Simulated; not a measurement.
**Molecular dynamics, with input and output: AlN2H6 (part 1 of 3)**

- system: AlN2H6, multiplicity 2
- method: UKS PBE0-D4/6-31G*

It belongs to a series of runs on one base structure; here: dynamics from the highest image of the converged band.

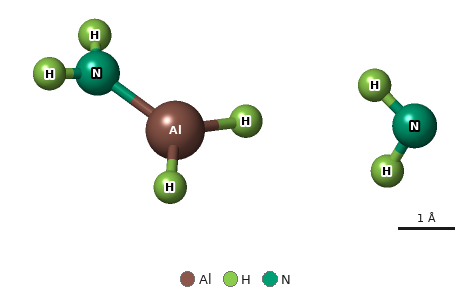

The starting structure (ball-and-stick view, seen at a tilt). Sticks mark near contacts. Bond lengths as drawn: Al–H 1.59 to 1.60 Å, Al–N 1.77 Å and H–N 1.01 to 1.03 Å.

Input:
```yaml
crystal:
  periodic: [false, false, false]
  atoms:
    - { symbol: Al, position_ang: [-0.242865, 0.163635, -0.097236] }
    - { symbol: H, position_ang: [-0.540468, 0.305801, 1.464063] }
    - { symbol: H, position_ang: [1.212613, 0.158011, -0.734568] }
    - { symbol: "N", position_ang: [-1.641775, 0.01277, -1.178717] }
    - { symbol: H, position_ang: [-2.606797, 0.008976, -0.878046] }
    - { symbol: H, position_ang: [-1.584711, -0.084133, -2.183334] }
    - { symbol: "N", position_ang: [0.499044, -0.416608, 4.232982] }
    - { symbol: H, position_ang: [-0.294506, -0.704484, 3.641396] }
    - { symbol: H, position_ang: [0.644363, 0.556033, 3.92346] }
magnetization:
  spin_polarized: true
  initial_magnetization: 1
basis:
  gaussian: { orbitals: "6-31G*" }
hamiltonian:
  xc: pbe0
  dispersion: d4
md:
  timestep: 0.5
  n_steps: 200
  ensemble: nve
  temperature: 300.0
  initial_velocities: maxwell_boltzmann
  seed: 11665
```

Hardware: 1 thread of AMD EPYC (Zen 5), 32 GiB of memory available, shared host.

Run as:
```bash
dft run input.yaml --threads 1 --pin off --max-ram 2048MiB --backend cpu --events-out ev --progress --plain --runs-dir out
```

Log:
```
Engine: dft, x86_64-unknown-linux-gnu
Functional definition: PBE0
  parameter a = 0.25
  parameter kappa = 0.804
  parameter beta = 0.06672455060314922
  exchange = (1 - a)*pbe_x(kappa = kappa, mu = beta*pi^2/3) + a*exact_x
  correlation = pbe_c(beta = beta)
692 factors; integrals over basis functions are off by at most 5.8e-4 eV
mean field evaluation 1: about -9658.1347 eV, gradient 4.3e1 eV
mean field evaluation 2: about -9641.1323 eV, gradient 6.8e1 eV
mean field evaluation 4: about -9665.4911 eV, gradient 3.9e0 eV
mean field evaluation 8: about -9665.5619 eV, gradient 8.5e-2 eV
mean field evaluation 16: about -9665.5619 eV, gradient 8.7e-5 eV
mean field -9665.56194534 eV, -355.2028499380 hartree, gradient 8.7e-5 eV, S^2 0.753176; 0 other end points of the search recorded, 0 dependent functions left out
the calculation of the forces begins
reference -9665.56197824 eV, -355.2028511471 hartree; 17, 16 occupied and 44, 45 virtual orbitals, 692 factors
md step     0: t =     0.00 fs  T =   300.0 K  F+E_penalty+E_count = -9665.63362203 eV  E_kin = 0.271446 eV  conserved = -9665.36217603 eV  (30 SCF iters)
these checks for a lower state are left out or cut short: starts, cluster_reference, orbital_swaps, neighbouring_geometries, increment
692 factors; integrals over basis functions are off by at most 5.9e-4 eV
mean field -9665.55294437 eV, -355.2025191586 hartree, gradient 7.7e-5 eV, S^2 0.753145; 0 other end points of the search recorded, 0 dependent functions left out
the calculation of the forces begins
reference -9665.55297735 eV, -355.2025203706 hartree; 17, 16 occupied and 44, 45 virtual orbitals, 692 factors
md step     1: t =     0.50 fs  T =   290.2 K  F+E_penalty+E_count = -9665.62457154 eV  E_kin = 0.262540 eV  conserved = -9665.36203133 eV  (32 SCF iters)
[... from here on the SCF iterations and repeated set-up lines of each step are left out, up to the last step ...]
md step     2: t =     1.00 fs  T =   264.4 K  F+E_penalty+E_count = -9665.60068922 eV  E_kin = 0.239200 eV  conserved = -9665.36148955 eV  (31 SCF iters)
md step     3: t =     1.50 fs  T =   231.9 K  F+E_penalty+E_count = -9665.57056731 eV  E_kin = 0.209784 eV  conserved = -9665.36078353 eV  (31 SCF iters)
md step     4: t =     2.00 fs  T =   204.3 K  F+E_penalty+E_count = -9665.54512311 eV  E_kin = 0.184825 eV  conserved = -9665.36029858 eV  (30 SCF iters)
md step     5: t =     2.50 fs  T =   189.5 K  F+E_penalty+E_count = -9665.53180317 eV  E_kin = 0.171497 eV  conserved = -9665.36030597 eV  (29 SCF iters)
md step     6: t =     3.00 fs  T =   187.7 K  F+E_penalty+E_count = -9665.53056903 eV  E_kin = 0.169824 eV  conserved = -9665.36074533 eV  (30 SCF iters)
md step     7: t =     3.50 fs  T =   191.7 K  F+E_penalty+E_count = -9665.53475586 eV  E_kin = 0.173466 eV  conserved = -9665.36129032 eV  (32 SCF iters)
md step     8: t =     4.00 fs  T =   192.6 K  F+E_penalty+E_count = -9665.53590383 eV  E_kin = 0.174290 eV  conserved = -9665.36161336 eV  (32 SCF iters)
md step     9: t =     4.50 fs  T =   184.8 K  F+E_penalty+E_count = -9665.52875162 eV  E_kin = 0.167168 eV  conserved = -9665.36158346 eV  (32 SCF iters)
md step    10: t =     5.00 fs  T =   168.1 K  F+E_penalty+E_count = -9665.51341140 eV  E_kin = 0.152140 eV  conserved = -9665.36127114 eV  (32 SCF iters)
md step    11: t =     5.50 fs  T =   147.7 K  F+E_penalty+E_count = -9665.49445967 eV  E_kin = 0.133613 eV  conserved = -9665.36084645 eV  (33 SCF iters)
md step    12: t =     6.00 fs  T =   130.3 K  F+E_penalty+E_count = -9665.47837254 eV  E_kin = 0.117890 eV  conserved = -9665.36048212 eV  (30 SCF iters)
md step    13: t =     6.50 fs  T =   122.1 K  F+E_penalty+E_count = -9665.47079917 eV  E_kin = 0.110495 eV  conserved = -9665.36030373 eV  (28 SCF iters)
md step    14: t =     7.00 fs  T =   126.2 K  F+E_penalty+E_count = -9665.47452195 eV  E_kin = 0.114148 eV  conserved = -9665.36037416 eV  (30 SCF iters)
md step    15: t =     7.50 fs  T =   141.2 K  F+E_penalty+E_count = -9665.48842003 eV  E_kin = 0.127730 eV  conserved = -9665.36069046 eV  (30 SCF iters)
md step    16: t =     8.00 fs  T =   161.8 K  F+E_penalty+E_count = -9665.50753444 eV  E_kin = 0.146356 eV  conserved = -9665.36117820 eV  (30 SCF iters)
md step    17: t =     8.50 fs  T =   179.7 K  F+E_penalty+E_count = -9665.52430765 eV  E_kin = 0.162618 eV  conserved = -9665.36168982 eV  (33 SCF iters)
md step    18: t =     9.00 fs  T =   186.7 K  F+E_penalty+E_count = -9665.53097775 eV  E_kin = 0.168954 eV  conserved = -9665.36202386 eV  (31 SCF iters)
md step    19: t =     9.50 fs  T =   177.6 K  F+E_penalty+E_count = -9665.52272986 eV  E_kin = 0.160735 eV  conserved = -9665.36199533 eV  (31 SCF iters)
md step    20: t =    10.00 fs  T =   153.5 K  F+E_penalty+E_count = -9665.50044431 eV  E_kin = 0.138886 eV  conserved = -9665.36155837 eV  (32 SCF iters)
md step    21: t =    10.50 fs  T =   121.9 K  F+E_penalty+E_count = -9665.47119998 eV  E_kin = 0.110297 eV  conserved = -9665.36090325 eV  (31 SCF iters)
md step    22: t =    11.00 fs  T =    93.8 K  F+E_penalty+E_count = -9665.44523404 eV  E_kin = 0.084844 eV  conserved = -9665.36039046 eV  (29 SCF iters)
md step    23: t =    11.50 fs  T =    77.6 K  F+E_penalty+E_count = -9665.43049435 eV  E_kin = 0.070194 eV  conserved = -9665.36030010 eV  (29 SCF iters)
md step    24: t =    12.00 fs  T =    75.0 K  F+E_penalty+E_count = -9665.42846594 eV  E_kin = 0.067851 eV  conserved = -9665.36061516 eV  (29 SCF iters)
md step    25: t =    12.50 fs  T =    81.0 K  F+E_penalty+E_count = -9665.43436926 eV  E_kin = 0.073301 eV  conserved = -9665.36106794 eV  (28 SCF iters)
md step    26: t =    13.00 fs  T =    88.1 K  F+E_penalty+E_count = -9665.44111295 eV  E_kin = 0.079738 eV  conserved = -9665.36137527 eV  (29 SCF iters)
md step    27: t =    13.50 fs  T =    90.9 K  F+E_penalty+E_count = -9665.44363314 eV  E_kin = 0.082221 eV  conserved = -9665.36141237 eV  (32 SCF iters)
md step    28: t =    14.00 fs  T =    88.1 K  F+E_penalty+E_count = -9665.44097059 eV  E_kin = 0.079750 eV  conserved = -9665.36122089 eV  (29 SCF iters)
md step    29: t =    14.50 fs  T =    82.7 K  F+E_penalty+E_count = -9665.43579138 eV  E_kin = 0.074864 eV  conserved = -9665.36092744 eV  (30 SCF iters)
md step    30: t =    15.00 fs  T =    79.4 K  F+E_penalty+E_count = -9665.43248729 eV  E_kin = 0.071821 eV  conserved = -9665.36066580 eV  (29 SCF iters)
md step    31: t =    15.50 fs  T =    82.4 K  F+E_penalty+E_count = -9665.43506124 eV  E_kin = 0.074526 eV  conserved = -9665.36053507 eV  (30 SCF iters)
md step    32: t =    16.00 fs  T =    93.9 K  F+E_penalty+E_count = -9665.44550899 eV  E_kin = 0.084923 eV  conserved = -9665.36058574 eV  (30 SCF iters)
md step    33: t =    16.50 fs  T =   112.9 K  F+E_penalty+E_count = -9665.46297898 eV  E_kin = 0.102162 eV  conserved = -9665.36081667 eV  (30 SCF iters)
md step    34: t =    17.00 fs  T =   135.5 K  F+E_penalty+E_count = -9665.48379640 eV  E_kin = 0.122624 eV  conserved = -9665.36117203 eV  (29 SCF iters)
md step    35: t =    17.50 fs  T =   155.7 K  F+E_penalty+E_count = -9665.50239497 eV  E_kin = 0.140855 eV  conserved = -9665.36153995 eV  (29 SCF iters)
md step    36: t =    18.00 fs  T =   167.3 K  F+E_penalty+E_count = -9665.51313538 eV  E_kin = 0.151368 eV  conserved = -9665.36176778 eV  (33 SCF iters)
md step    37: t =    18.50 fs  T =   166.9 K  F+E_penalty+E_count = -9665.51269527 eV  E_kin = 0.150977 eV  conserved = -9665.36171790 eV  (32 SCF iters)
md step    38: t =    19.00 fs  T =   155.5 K  F+E_penalty+E_count = -9665.50210688 eV  E_kin = 0.140741 eV  conserved = -9665.36136598 eV  (31 SCF iters)
md step    39: t =    19.50 fs  T =   139.4 K  F+E_penalty+E_count = -9665.48698065 eV  E_kin = 0.126108 eV  conserved = -9665.36087302 eV  (30 SCF iters)
md step    40: t =    20.00 fs  T =   126.5 K  F+E_penalty+E_count = -9665.47496460 eV  E_kin = 0.114444 eV  conserved = -9665.36052021 eV  (31 SCF iters)
md step    41: t =    20.50 fs  T =   122.7 K  F+E_penalty+E_count = -9665.47151798 eV  E_kin = 0.111015 eV  conserved = -9665.36050321 eV  (29 SCF iters)
md step    42: t =    21.00 fs  T =   128.4 K  F+E_penalty+E_count = -9665.47699945 eV  E_kin = 0.116222 eV  conserved = -9665.36077715 eV  (29 SCF iters)
md step    43: t =    21.50 fs  T =   139.4 K  F+E_penalty+E_count = -9665.48727345 eV  E_kin = 0.126150 eV  conserved = -9665.36112346 eV  (29 SCF iters)
md step    44: t =    22.00 fs  T =   149.8 K  F+E_penalty+E_count = -9665.49691983 eV  E_kin = 0.135576 eV  conserved = -9665.36134410 eV  (31 SCF iters)
md step    45: t =    22.50 fs  T =   155.7 K  F+E_penalty+E_count = -9665.50228753 eV  E_kin = 0.140917 eV  conserved = -9665.36137015 eV  (31 SCF iters)
md step    46: t =    23.00 fs  T =   156.3 K  F+E_penalty+E_count = -9665.50270148 eV  E_kin = 0.141463 eV  conserved = -9665.36123860 eV  (31 SCF iters)
md step    47: t =    23.50 fs  T =   153.6 K  F+E_penalty+E_count = -9665.50001456 eV  E_kin = 0.138986 eV  conserved = -9665.36102900 eV  (30 SCF iters)
md step    48: t =    24.00 fs  T =   150.9 K  F+E_penalty+E_count = -9665.49739726 eV  E_kin = 0.136572 eV  conserved = -9665.36082564 eV  (29 SCF iters)
md step    49: t =    24.50 fs  T =   151.7 K  F+E_penalty+E_count = -9665.49798225 eV  E_kin = 0.137279 eV  conserved = -9665.36070336 eV  (29 SCF iters)
md step    50: t =    25.00 fs  T =   158.0 K  F+E_penalty+E_count = -9665.50365420 eV  E_kin = 0.142939 eV  conserved = -9665.36071515 eV  (29 SCF iters)
md step    51: t =    25.50 fs  T =   169.5 K  F+E_penalty+E_count = -9665.51420376 eV  E_kin = 0.153325 eV  conserved = -9665.36087852 eV  (29 SCF iters)
md step    52: t =    26.00 fs  T =   183.4 K  F+E_penalty+E_count = -9665.52707485 eV  E_kin = 0.165913 eV  conserved = -9665.36116158 eV  (29 SCF iters)
md step    53: t =    26.50 fs  T =   195.0 K  F+E_penalty+E_count = -9665.53791170 eV  E_kin = 0.176435 eV  conserved = -9665.36147634 eV  (33 SCF iters)
md step    54: t =    27.00 fs  T =   199.3 K  F+E_penalty+E_count = -9665.54198916 eV  E_kin = 0.180301 eV  conserved = -9665.36168832 eV  (31 SCF iters)
md step    55: t =    27.50 fs  T =   193.0 K  F+E_penalty+E_count = -9665.53631227 eV  E_kin = 0.174649 eV  conserved = -9665.36166349 eV  (32 SCF iters)
md step    56: t =    28.00 fs  T =   177.1 K  F+E_penalty+E_count = -9665.52160498 eV  E_kin = 0.160247 eV  conserved = -9665.36135770 eV  (30 SCF iters)
md step    57: t =    28.50 fs  T =   156.9 K  F+E_penalty+E_count = -9665.50284131 eV  E_kin = 0.141946 eV  conserved = -9665.36089562 eV  (29 SCF iters)
md step    58: t =    29.00 fs  T =   140.0 K  F+E_penalty+E_count = -9665.48724047 eV  E_kin = 0.126705 eV  conserved = -9665.36053522 eV  (29 SCF iters)
md step    59: t =    29.50 fs  T =   132.5 K  F+E_penalty+E_count = -9665.48038251 eV  E_kin = 0.119899 eV  conserved = -9665.36048309 eV  (29 SCF iters)
md step    60: t =    30.00 fs  T =   135.3 K  F+E_penalty+E_count = -9665.48315136 eV  E_kin = 0.122430 eV  conserved = -9665.36072148 eV  (30 SCF iters)
md step    61: t =    30.50 fs  T =   144.7 K  F+E_penalty+E_count = -9665.49195405 eV  E_kin = 0.130911 eV  conserved = -9665.36104348 eV  (30 SCF iters)
md step    62: t =    31.00 fs  T =   155.3 K  F+E_penalty+E_count = -9665.50173656 eV  E_kin = 0.140487 eV  conserved = -9665.36124929 eV  (31 SCF iters)
md step    63: t =    31.50 fs  T =   163.3 K  F+E_penalty+E_count = -9665.50902294 eV  E_kin = 0.147743 eV  conserved = -9665.36127964 eV  (31 SCF iters)
md step    64: t =    32.00 fs  T =   167.8 K  F+E_penalty+E_count = -9665.51297496 eV  E_kin = 0.151784 eV  conserved = -9665.36119139 eV  (32 SCF iters)
md step    65: t =    32.50 fs  T =   169.8 K  F+E_penalty+E_count = -9665.51467607 eV  E_kin = 0.153608 eV  conserved = -9665.36106785 eV  (28 SCF iters)
md step    66: t =    33.00 fs  T =   171.2 K  F+E_penalty+E_count = -9665.51588962 eV  E_kin = 0.154923 eV  conserved = -9665.36096638 eV  (28 SCF iters)
md step    67: t =    33.50 fs  T =   173.7 K  F+E_penalty+E_count = -9665.51811844 eV  E_kin = 0.157202 eV  conserved = -9665.36091665 eV  (29 SCF iters)
md step    68: t =    34.00 fs  T =   178.1 K  F+E_penalty+E_count = -9665.52207404 eV  E_kin = 0.161139 eV  conserved = -9665.36093488 eV  (28 SCF iters)
md step    69: t =    34.50 fs  T =   183.9 K  F+E_penalty+E_count = -9665.52739266 eV  E_kin = 0.166365 eV  conserved = -9665.36102801 eV  (28 SCF iters)
md step    70: t =    35.00 fs  T =   189.4 K  F+E_penalty+E_count = -9665.53254753 eV  E_kin = 0.171364 eV  conserved = -9665.36118400 eV  (29 SCF iters)
md step    71: t =    35.50 fs  T =   192.0 K  F+E_penalty+E_count = -9665.53509525 eV  E_kin = 0.173739 eV  conserved = -9665.36135675 eV  (29 SCF iters)
md step    72: t =    36.00 fs  T =   189.0 K  F+E_penalty+E_count = -9665.53245774 eV  E_kin = 0.170997 eV  conserved = -9665.36146123 eV  (31 SCF iters)
md step    73: t =    36.50 fs  T =   178.9 K  F+E_penalty+E_count = -9665.52326432 eV  E_kin = 0.161865 eV  conserved = -9665.36139901 eV  (31 SCF iters)
md step    74: t =    37.00 fs  T =   163.2 K  F+E_penalty+E_count = -9665.50880282 eV  E_kin = 0.147675 eV  conserved = -9665.36112760 eV  (29 SCF iters)
md step    75: t =    37.50 fs  T =   146.8 K  F+E_penalty+E_count = -9665.49352907 eV  E_kin = 0.132792 eV  conserved = -9665.36073717 eV  (28 SCF iters)
md step    76: t =    38.00 fs  T =   136.1 K  F+E_penalty+E_count = -9665.48356149 eV  E_kin = 0.123115 eV  conserved = -9665.36044687 eV  (29 SCF iters)
md step    77: t =    38.50 fs  T =   135.8 K  F+E_penalty+E_count = -9665.48335899 eV  E_kin = 0.122902 eV  conserved = -9665.36045726 eV  (28 SCF iters)
md step    78: t =    39.00 fs  T =   145.9 K  F+E_penalty+E_count = -9665.49277876 eV  E_kin = 0.132010 eV  conserved = -9665.36076848 eV  (29 SCF iters)
md step    79: t =    39.50 fs  T =   161.3 K  F+E_penalty+E_count = -9665.50709756 eV  E_kin = 0.145932 eV  conserved = -9665.36116553 eV  (28 SCF iters)
md step    80: t =    40.00 fs  T =   175.5 K  F+E_penalty+E_count = -9665.52017510 eV  E_kin = 0.158772 eV  conserved = -9665.36140299 eV  (29 SCF iters)
md step    81: t =    40.50 fs  T =   184.3 K  F+E_penalty+E_count = -9665.52813118 eV  E_kin = 0.166741 eV  conserved = -9665.36138970 eV  (30 SCF iters)
md step    82: t =    41.00 fs  T =   187.5 K  F+E_penalty+E_count = -9665.53083510 eV  E_kin = 0.169626 eV  conserved = -9665.36120914 eV  (31 SCF iters)
md step    83: t =    41.50 fs  T =   187.6 K  F+E_penalty+E_count = -9665.53079295 eV  E_kin = 0.169782 eV  conserved = -9665.36101096 eV  (29 SCF iters)
md step    84: t =    42.00 fs  T =   187.9 K  F+E_penalty+E_count = -9665.53094508 eV  E_kin = 0.170045 eV  conserved = -9665.36090023 eV  (27 SCF iters)
md step    85: t =    42.50 fs  T =   190.2 K  F+E_penalty+E_count = -9665.53301513 eV  E_kin = 0.172112 eV  conserved = -9665.36090342 eV  (28 SCF iters)
md step    86: t =    43.00 fs  T =   194.5 K  F+E_penalty+E_count = -9665.53700569 eV  E_kin = 0.176010 eV  conserved = -9665.36099617 eV  (29 SCF iters)
md step    87: t =    43.50 fs  T =   199.3 K  F+E_penalty+E_count = -9665.54149305 eV  E_kin = 0.180348 eV  conserved = -9665.36114503 eV  (29 SCF iters)
md step    88: t =    44.00 fs  T =   202.1 K  F+E_penalty+E_count = -9665.54414299 eV  E_kin = 0.182822 eV  conserved = -9665.36132129 eV  (29 SCF iters)
md step    89: t =    44.50 fs  T =   199.7 K  F+E_penalty+E_count = -9665.54222310 eV  E_kin = 0.180737 eV  conserved = -9665.36148619 eV  (30 SCF iters)
md step    90: t =    45.00 fs  T =   189.8 K  F+E_penalty+E_count = -9665.53329308 eV  E_kin = 0.171722 eV  conserved = -9665.36157123 eV  (29 SCF iters)
md step    91: t =    45.50 fs  T =   171.1 K  F+E_penalty+E_count = -9665.51631029 eV  E_kin = 0.154823 eV  conserved = -9665.36148762 eV  (29 SCF iters)
md step    92: t =    46.00 fs  T =   145.6 K  F+E_penalty+E_count = -9665.49294704 eV  E_kin = 0.131762 eV  conserved = -9665.36118551 eV  (28 SCF iters)
md step    93: t =    46.50 fs  T =   118.8 K  F+E_penalty+E_count = -9665.46820237 eV  E_kin = 0.107463 eV  conserved = -9665.36073934 eV  (29 SCF iters)
```

Cost: the PBE0-D4/6-31G* dynamics run behind this (9 atoms in its input) took 3.5 min of wall time on one thread of AMD EPYC 9R45 (Zen 5). The machine was shared, so the time is rough. The program was a development build.
